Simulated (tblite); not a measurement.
**Geometry relaxation of C4H7FO3Si**

- system: C4H7FO3Si
- method: GFN2-xTB geometry optimisation, gas phase (tblite 0.8.0)

It belongs to a series of runs on one base structure; here: H on C replaced by CH2OH.

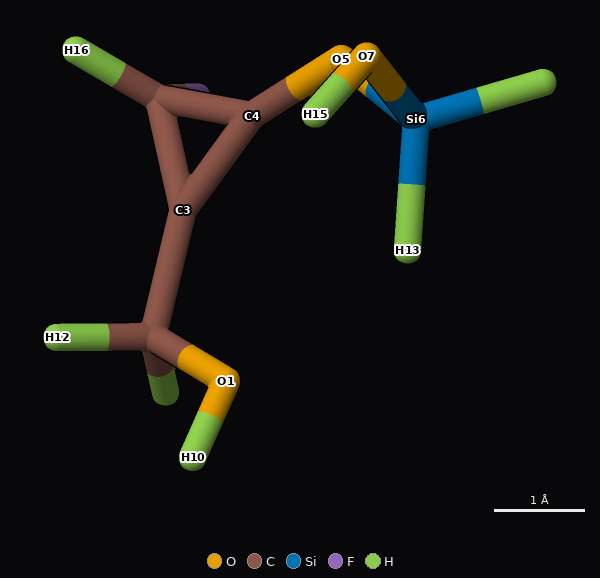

**Figure 1.** The input geometry (stick view, seen at a tilt; atoms are numbered from 1 in the order of the input). Bond lengths as drawn: C–C 1.33 to 1.49 Å, C–F 1.38 Å, C–H 1.10 to 1.12 Å, C–O 1.39 Å, H–O 0.97 to 0.98 Å, H–Si 1.46 to 1.48 Å and O–Si 1.72 to 1.73 Å.

**Summary**

```json
{"quantity": "outcome", "value": "converged"}
{"quantity": "total energy", "value": "−838.5420 eV"}
{"quantity": "hardware", "value": "1 CPU thread, shared host"}
{"quantity": "wall time", "value": "1.6 s"}
{"quantity": "peak memory", "value": "0.18 GiB"}
```

**The input**
```
{"job": {"kind": "relax", "xc": "GFN2-xTB", "basis": "xTB"}, "charge": 0, "multiplicity": 1}
O     -1.444600    -1.472700    -0.368200
C     -2.043200    -0.247100    -0.091400
C     -0.991100     0.793700     0.028000
C      0.293300     1.126500    -0.039700
O      1.636700     0.813100    -0.203500
Si     2.262200    -0.780000    -0.383400
O      3.029400    -1.287200     1.078100
C     -0.660000     2.230300     0.271500
F     -0.947700     3.114100    -0.744700
H     -2.117000    -2.175300    -0.221600
H     -2.757700    -0.012700    -0.900800
H     -2.554500    -0.285500     0.909000
H      1.240600    -1.736000    -0.812100
H      3.347500    -0.709800    -1.385500
H      2.433000    -1.915800     1.522300
H     -0.734400     2.553400     1.330700
```

The first line tells a small driver script what to run in tblite; the rest is the geometry in Å.

Run as:
```bash
OMP_NUM_THREADS=1 python <driver script> task.json out
```

**What the program printed**
```
step      E/eV     max force
  0    -837.64794    2.530
  1    -837.93373    1.699
  2    -838.11348    1.462
  3    -838.18034    0.965
  4    -838.21620    1.308
  5    -838.23714    0.477
  6    -838.24926    0.372
  7    -838.27019    0.308
  8    -838.27883    0.310
  9    -838.28910    0.234
 10    -838.29719    0.207
 11    -838.30336    0.192
 12    -838.30732    0.138
 13    -838.31004    0.177
 14    -838.31250    0.161
 15    -838.31493    0.133
 16    -838.31680    0.103
 17    -838.31818    0.096
 18    -838.31960    0.120
 19    -838.32155    0.176
 20    -838.32417    0.182
 21    -838.32733    0.162
 22    -838.33069    0.165
 23    -838.33381    0.155
 24    -838.33651    0.153
 25    -838.33883    0.114
 26    -838.34064    0.109
 27    -838.34204    0.155
 28    -838.34338    0.154
 29    -838.34500    0.112
 30    -838.34682    0.070
 31    -838.34731    0.068
 32    -838.34801    0.060
 33    -838.34846    0.050
 34    -838.34902    0.050
 35    -838.34938    0.042
 36    -838.34966    0.048
 37    -838.34995    0.048
 38    -838.35033    0.054
 39    -838.35072    0.051
 40    -838.35099    0.031
 41    -838.35114    0.029
 42    -838.35129    0.033
 43    -838.35151    0.047
 44    -838.35182    0.055
 45    -838.35216    0.046
 46    -838.35242    0.035
 47    -838.35261    0.038
 48    -838.35282    0.045
 49    -838.35314    0.052
 50    -838.35341    0.040
 51    -838.35356    0.027
 52    -838.35364    0.020
 53    -838.35372    0.029
 54    -838.35382    0.035
 55    -838.35392    0.026
 56    -838.35399    0.017
 57    -838.35405    0.018
 58    -838.35412    0.023
 59    -838.35422    0.029
 60    -838.35434    0.026
 61    -838.35444    0.028
 62    -838.35453    0.032
 63    -838.35463    0.033
 64    -838.35477    0.033
 65    -838.35492    0.028
 66    -838.35505    0.032
 67    -838.35515    0.027
 68    -838.35526    0.028
 69    -838.35539    0.028
 70    -838.35554    0.023
 71    -838.35566    0.020
 72    -838.35574    0.021
 73    -838.35582    0.023
 74    -838.35593    0.031
 75    -838.35610    0.036
 76    -838.35631    0.037
 77    -838.35657    0.038
 78    -838.35687    0.041
 79    -838.35715    0.049
 80    -838.35743    0.059
 81    -838.35772    0.038
 82    -838.35785    0.028
 83    -838.35793    0.029
 84    -838.35802    0.027
 85    -838.35813    0.035
 86    -838.35833    0.041
 87    -838.35853    0.049
 88    -838.35871    0.059
 89    -838.35883    0.033
 90    -838.35899    0.022
 91    -838.35909    0.030
 92    -838.35925    0.045
 93    -838.35933    0.039
 94    -838.35940    0.031
 95    -838.35946    0.025
 96    -838.35956    0.022
 97    -838.35968    0.020
 98    -838.35977    0.039
 99    -838.35982    0.025
100    -838.35988    0.040
101    -838.35996    0.037
102    -838.36017    0.047
103    -838.36036    0.042
104    -838.36056    0.040
105    -838.36071    0.050
106    -838.36085    0.048
107    -838.36106    0.050
108    -838.36142    0.072
109    -838.36197    0.065
110    -838.36240    0.080
111    -838.36277    0.050
112    -838.36312    0.084
113    -838.36358    0.072
114    -838.36440    0.088
115    -838.36691    0.152
116    -838.36779    0.138
117    -838.36979    0.225
118    -838.37179    0.105
119    -838.37420    0.185
120    -838.37698    0.274
121    -838.38068    0.319
122    -838.38178    0.708
123    -838.39298    0.325
124    -838.39891    0.316
125    -838.41304    0.356
126    -838.43178    0.414
127    -838.43594    0.616
128    -838.45354    0.567
129    -838.46300    0.516
130    -838.47096    0.582
131    -838.47869    0.380
132    -838.48329    0.230
133    -838.48455    0.389
134    -838.48808    0.192
135    -838.48917    0.146
136    -838.49111    0.112
137    -838.49425    0.115
138    -838.49639    0.123
139    -838.49834    0.132
140    -838.49888    0.316
141    -838.50052    0.144
142    -838.50178    0.163
143    -838.50358    0.110
144    -838.50642    0.100
145    -838.50844    0.118
146    -838.51289    0.210
147    -838.51660    0.102
148    -838.51937    0.139
149    -838.52054    0.112
150    -838.52162    0.152
151    -838.52173    0.346
152    -838.52412    0.132
153    -838.52491    0.089
154    -838.52605    0.089
155    -838.52741    0.086
156    -838.52827    0.064
157    -838.52903    0.052
158    -838.52944    0.052
159    -838.52974    0.063
160    -838.53012    0.054
161    -838.53045    0.044
162    -838.53072    0.031
163    -838.53087    0.029
164    -838.53102    0.023
165    -838.53114    0.024
166    -838.53129    0.034
167    -838.53146    0.038
168    -838.53166    0.066
169    -838.53189    0.055
170    -838.53233    0.052
171    -838.53264    0.044
172    -838.53317    0.056
173    -838.53367    0.048
174    -838.53389    0.083
175    -838.53418    0.040
176    -838.53438    0.030
177    -838.53464    0.035
178    -838.53474    0.024
179    -838.53492    0.028
180    -838.53511    0.031
181    -838.53525    0.031
182    -838.53545    0.032
183    -838.53562    0.037
184    -838.53593    0.038
185    -838.53625    0.043
186    -838.53667    0.038
187    -838.53688    0.038
188    -838.53710    0.044
189    -838.53742    0.029
190    -838.53776    0.037
191    -838.53797    0.058
192    -838.53825    0.040
193    -838.53850    0.073
194    -838.53870    0.054
195    -838.53892    0.041
196    -838.53909    0.036
197    -838.53927    0.030
198    -838.53946    0.035
199    -838.53956    0.034
200    -838.53966    0.041
201    -838.53978    0.038
202    -838.53993    0.037
203    -838.54019    0.060
204    -838.54050    0.051
205    -838.54080    0.047
206    -838.54105    0.044
207    -838.54130    0.036
208    -838.54153    0.041
209    -838.54165    0.027
210    -838.54172    0.023
211    -838.54178    0.015
212    -838.54183    0.021
213    -838.54186    0.022
214    -838.54189    0.024
215    -838.54192    0.024
216    -838.54195    0.013
217    -838.54197    0.009
```

**Trajectory as extended XYZ (Å, eV, eV/Å), 7 of the 218 frames kept, from step=0 to step=217**
```
16
Properties=species:S:1:pos:R:3:forces:R:3 step=0 energy=-837.64794
O    -1.4446   -1.4727   -0.3682   -0.2390  -1.2200   0.1570
C    -2.0432   -0.2471   -0.0914   -0.1120   0.5770   0.6480
C    -0.9911    0.7937    0.0280    1.2540  -0.2740  -0.5640
C     0.2933    1.1265   -0.0397    1.2320  -0.8260  -0.2210
O     1.6367    0.8131   -0.2035   -2.1840  -0.8720   0.2110
Si    2.2622   -0.7800   -0.3834    0.8420   0.4840   1.0070
O     3.0294   -1.2872    1.0781   -1.9420   0.0630  -1.6200
C    -0.6600    2.2303    0.2715    0.3800  -0.9740   0.6700
F    -0.9477    3.1141   -0.7447   -0.0670   0.3400   0.6280
H    -2.1170   -2.1753   -0.2216    0.6160   0.4970  -0.2210
H    -2.7577   -0.0127   -0.9008   -0.0240   0.2780   0.3040
H    -2.5545   -0.2855    0.9090   -0.0450   0.0830  -0.6330
H     1.2406   -1.7360   -0.8121    0.0120   0.2280   0.2600
H     3.3475   -0.7098   -1.3855   -0.3460   0.2970   0.4730
H     2.4330   -1.9158    1.5223    0.7470   0.4890  -0.0090
H    -0.7344    2.5534    1.3307   -0.1230   0.8310  -1.0910
16
Properties=species:S:1:pos:R:3:forces:R:3 step=36 energy=-838.34966
O    -1.5080   -1.5459   -0.1375    0.0160  -0.0090  -0.0240
C    -2.0717   -0.2567   -0.0090    0.0070  -0.0100   0.0080
C    -0.9674    0.7139    0.1032    0.0000   0.0020   0.0110
C     0.3099    0.9976    0.0156    0.0020   0.0020   0.0130
O     1.5534    0.6481   -0.1554    0.0040   0.0110   0.0030
Si    2.2645   -0.8129   -0.4582    0.0120  -0.0070  -0.0010
O     2.9536   -1.3791    0.8911   -0.0070  -0.0070  -0.0120
C    -0.5850    2.1417    0.2863   -0.0320  -0.0040  -0.0140
F    -0.8664    3.0310   -0.7485    0.0200   0.0190   0.0050
H    -2.1946   -2.1654   -0.4022   -0.0360  -0.0280   0.0140
H    -2.6902   -0.0021   -0.8838    0.0150  -0.0070  -0.0020
H    -2.7127   -0.2058    0.8865    0.0000   0.0340   0.0130
H     1.2927   -1.7475   -1.0052    0.0140   0.0290  -0.0100
H     3.4015   -0.4078   -1.2563   -0.0010   0.0000  -0.0160
H     2.4611   -1.6957    1.6440   -0.0060  -0.0090   0.0260
H    -0.6483    2.6953    1.2180   -0.0070  -0.0170  -0.0150
16
Properties=species:S:1:pos:R:3:forces:R:3 step=72 energy=-838.35574
O    -1.5442   -1.5631   -0.1078   -0.0040   0.0010   0.0150
C    -2.0772   -0.2578   -0.0225   -0.0050   0.0090   0.0060
C    -0.9630    0.7001    0.0984    0.0040   0.0070  -0.0160
C     0.3156    0.9868    0.0479    0.0030  -0.0080   0.0010
O     1.5654    0.6419   -0.0818    0.0120   0.0150  -0.0030
Si    2.2972   -0.7887   -0.4716    0.0000   0.0060   0.0010
O     2.9445   -1.4465    0.8559    0.0080   0.0020  -0.0060
C    -0.5907    2.1319    0.2737    0.0040  -0.0080  -0.0040
F    -0.8358    3.0104   -0.7795    0.0020  -0.0040   0.0030
H    -2.2685   -2.1859   -0.2283    0.0090  -0.0110  -0.0080
H    -2.6673   -0.0139   -0.9207    0.0020  -0.0020  -0.0030
H    -2.7386   -0.1638    0.8542   -0.0060   0.0090   0.0090
H     1.3474   -1.6757   -1.1249   -0.0030   0.0050   0.0080
H     3.4543   -0.3343   -1.2138   -0.0060   0.0070   0.0020
H     2.4376   -1.7289    1.6133   -0.0150  -0.0150  -0.0010
H    -0.6842    2.6965    1.1960   -0.0040  -0.0120  -0.0060
16
Properties=species:S:1:pos:R:3:forces:R:3 step=108 energy=-838.36142
O    -1.5516   -1.5745    0.1480    0.0150  -0.0110  -0.0060
C    -2.0607   -0.2653   -0.0034    0.0000   0.0110   0.0120
C    -0.9483    0.6962    0.1064   -0.0150   0.0040  -0.0150
C     0.3252    1.0055    0.0602    0.0100  -0.0370   0.0130
O     1.5826    0.6816   -0.0517    0.0040   0.0080  -0.0190
Si    2.3319   -0.7256   -0.4858   -0.0360  -0.0430   0.0450
O     2.8493   -1.5362    0.8134   -0.0150  -0.0040   0.0080
C    -0.6037    2.1382    0.2471   -0.0190  -0.0040  -0.0010
F    -0.8642    2.9743   -0.8359    0.0180   0.0440  -0.0180
H    -2.2602   -2.2063   -0.0142    0.0050   0.0130   0.0080
H    -2.5454   -0.1423   -0.9858    0.0070  -0.0100   0.0030
H    -2.8090   -0.0423    0.7738   -0.0100  -0.0190   0.0140
H     1.4324   -1.5301   -1.3011    0.0160   0.0150  -0.0070
H     3.5495   -0.2074   -1.0672    0.0310   0.0010  -0.0110
H     2.2795   -1.9853    1.4346   -0.0040   0.0320  -0.0380
H    -0.7149    2.7284    1.1500   -0.0060   0.0010   0.0120
16
Properties=species:S:1:pos:R:3:forces:R:3 step=145 energy=-838.50844
O    -1.1423   -1.5287    0.7375    0.0490  -0.0050   0.0530
C    -1.7919   -0.3999    0.1638   -0.0020   0.0020  -0.0380
C    -0.8127    0.7023    0.0970   -0.0400   0.0300   0.0940
C     0.4234    1.1177   -0.0527   -0.0400  -0.0400  -0.0470
O     1.6808    0.8555   -0.2659    0.0310   0.0640  -0.0040
Si    2.3027   -0.6646   -0.5702    0.1080  -0.0210  -0.0430
O     1.6248   -1.7755    0.3764   -0.0270   0.0230   0.0080
C    -0.5814    2.1681    0.2207    0.0290   0.0180  -0.0150
F    -1.0057    2.9783   -0.8278    0.0120   0.0030  -0.0450
H    -1.6629   -2.3255    0.5925   -0.0880   0.0450  -0.0100
H    -2.1480   -0.6431   -0.8483   -0.0170   0.0130   0.0070
H    -2.6531   -0.0913    0.7738    0.0240  -0.0730   0.0120
H     2.0400   -0.9666   -1.9764    0.0250   0.0340   0.0200
H     3.6851   -0.4620   -0.1819   -0.0720  -0.0090   0.0070
H     0.6891   -1.7142    0.6207   -0.0020  -0.0110  -0.0050
H    -0.6554    2.7584    1.1293    0.0110  -0.0710   0.0070
16
Properties=species:S:1:pos:R:3:forces:R:3 step=181 energy=-838.53525
O    -1.1492   -1.5343    0.8293   -0.0080   0.0290  -0.0070
C    -1.8100   -0.4050    0.2671   -0.0050  -0.0220   0.0020
C    -0.8215    0.6791    0.1133   -0.0030  -0.0140   0.0160
C     0.4058    1.0864   -0.1159   -0.0030  -0.0140   0.0210
O     1.6638    0.8500   -0.3414    0.0190   0.0120   0.0070
Si    2.4001   -0.6366   -0.5477    0.0110  -0.0020  -0.0070
O     1.3957   -1.8509   -0.2319    0.0090   0.0070   0.0140
C    -0.5887    2.1483    0.1511    0.0000  -0.0070  -0.0020
F    -1.0571    2.9110   -0.9143    0.0090  -0.0030  -0.0010
H    -1.7629   -2.2756    0.8661    0.0000  -0.0040  -0.0090
H    -2.2357   -0.6656   -0.7143   -0.0030  -0.0010   0.0110
H    -2.6256   -0.0738    0.9248    0.0150  -0.0020  -0.0020
H     2.7616   -0.7115   -1.9540   -0.0050   0.0070  -0.0080
H     3.5017   -0.5453    0.4003   -0.0300  -0.0020  -0.0030
H     0.5420   -1.7332    0.2136   -0.0060  -0.0040  -0.0150
H    -0.6274    2.7660    1.0425   -0.0010   0.0190  -0.0170
16
Properties=species:S:1:pos:R:3:forces:R:3 step=217 energy=-838.54197
O    -1.1439   -1.5902    0.7124    0.0080   0.0010   0.0030
C    -1.8150   -0.3867    0.3659    0.0000   0.0010   0.0030
C    -0.8105    0.6783    0.1860    0.0000  -0.0040   0.0000
C     0.4203    1.0790   -0.0346    0.0060  -0.0020  -0.0070
O     1.6865    0.8440   -0.2138   -0.0010  -0.0010  -0.0010
Si    2.4205   -0.6289   -0.5051   -0.0020   0.0010   0.0080
O     1.3697   -1.8432   -0.4391    0.0000  -0.0010   0.0010
C    -0.5954    2.1469    0.0792    0.0040  -0.0010   0.0040
F    -1.0249    2.7874   -1.0805    0.0010  -0.0010   0.0030
H    -1.7786   -2.3141    0.7341   -0.0040   0.0000  -0.0030
H    -2.3842   -0.5193   -0.5667   -0.0030   0.0010  -0.0040
H    -2.5177   -0.1007    1.1622   -0.0040   0.0000   0.0020
H     2.9154   -0.5512   -1.8690   -0.0010   0.0000  -0.0010
H     3.4183   -0.6776    0.5544   -0.0030   0.0010  -0.0030
H     0.5119   -1.7703    0.0072    0.0030   0.0030  -0.0030
H    -0.6801    2.8557    0.8960   -0.0040   0.0030  -0.0020
```

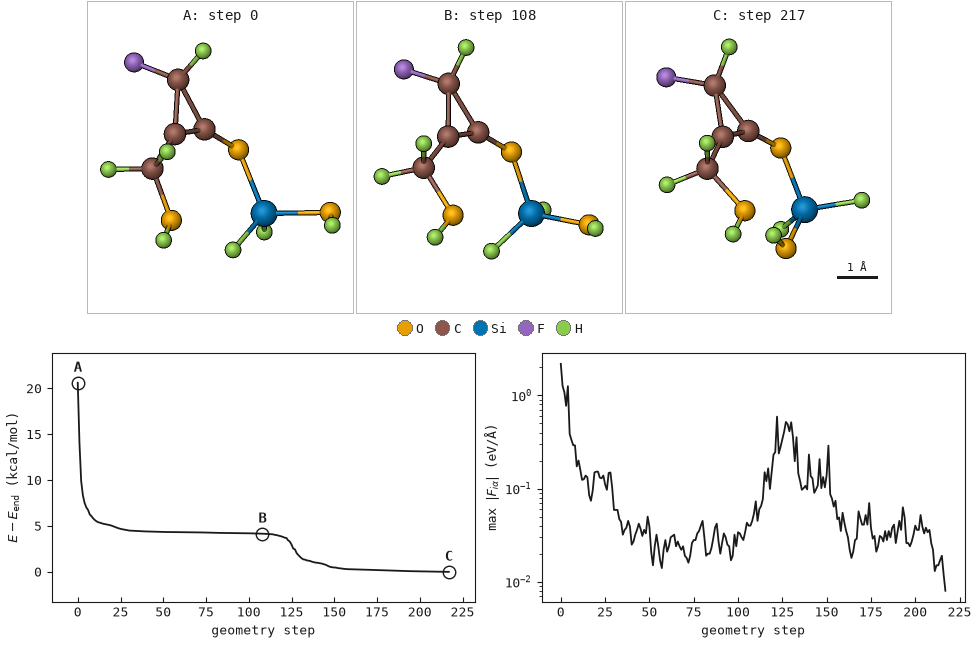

**Figure 2.** Frames of the relaxation (ball-and-stick view, seen at a tilt) above the curves, on which the letters mark them (steps are counted from 0).

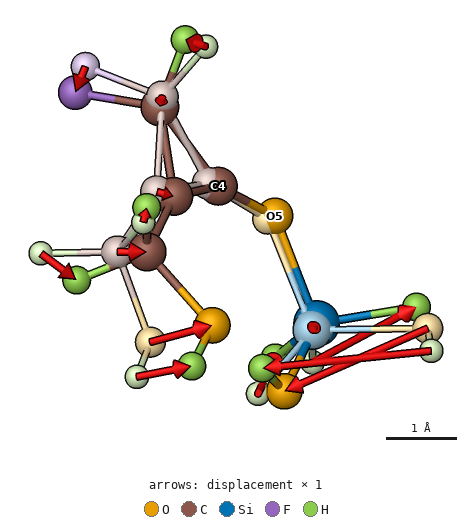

**Figure 3.** Start (faint) and end (solid) with the displacements as red arrows, at true length (ball-and-stick view, seen at a tilt). The two geometries are laid on each other by the best rigid fit. Over 217 geometry steps the energy falls by 20.6 kcal/mol. The largest force component goes from 2.2 to 0.008 eV/Å. The atom that moves furthest after the best rigid fit is H15 (2.48 Å). By element the largest moves are H 2.48 Å, O 2.31 Å, C 0.44 Å, F 0.41 Å, Si 0.23 Å. Distances before and after: Si6–O7 1.727 → 1.607 Å, C4–O5 1.389 → 1.300 Å, O5–Si6 1.721 → 1.671 Å, O1–C2 1.392 → 1.421 Å. Among the angles that change: Si6–O7–H15 107.7° → 122.7°, F9–C8–H16 120.2° → 107.6°, C3–C8–H16 114.9° → 125.4°. (Atoms are counted from 1 in the order of the input.)

Hardware: one thread of Arm Neoverse V1. The machine was shared with other jobs.
